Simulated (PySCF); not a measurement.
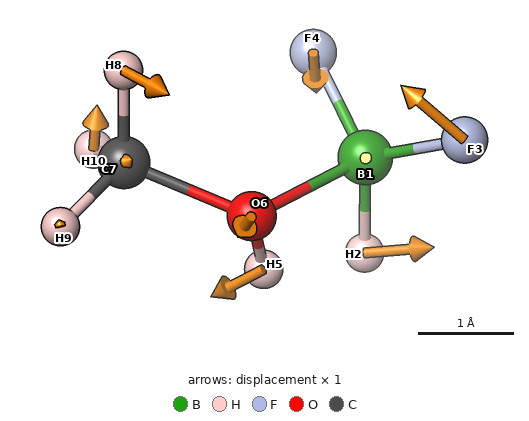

A relaxation of CH₅BF₂O (started from a transition state, displaced along its imaginary mode). The starting structure is drawn; orange arrows show the displacements, at their true length. The two geometries are superimposed by the best rigid fit.

The picture is a ball-and-stick view, seen from a free direction.

Computed with RKS PBE0-D4/def2-TZVP, density fitting (PySCF). 

### What happened in the run?

The atom that moves furthest after the best rigid fit is F3 (0.92 Å). Largest moves by element: F 0.92 Å, H 0.82 Å, O 0.47 Å, C 0.14 Å, B 0.09 Å. Among the contacts that change: B1–H5 1.600 → 2.200 Å, B1–O6 1.626 → 1.713 Å, B1–F3 1.291 → 1.356 Å, B1–F4 1.404 → 1.366 Å. Among the angles between lasting bonds that change: B1–O6–H5 71.5° → 107.2°, H2–B1–O6 90.2° → 101.0°, F3–B1–O6 109.3° → 101.6°. Over 38 geometry steps the energy falls by 81.9 kJ/mol.

Cost: the PBE0-D4/def2-TZVP run behind this (10 atoms in its input) took 24 min on 4 threads of AMD EPYC. The host was shared with other jobs.
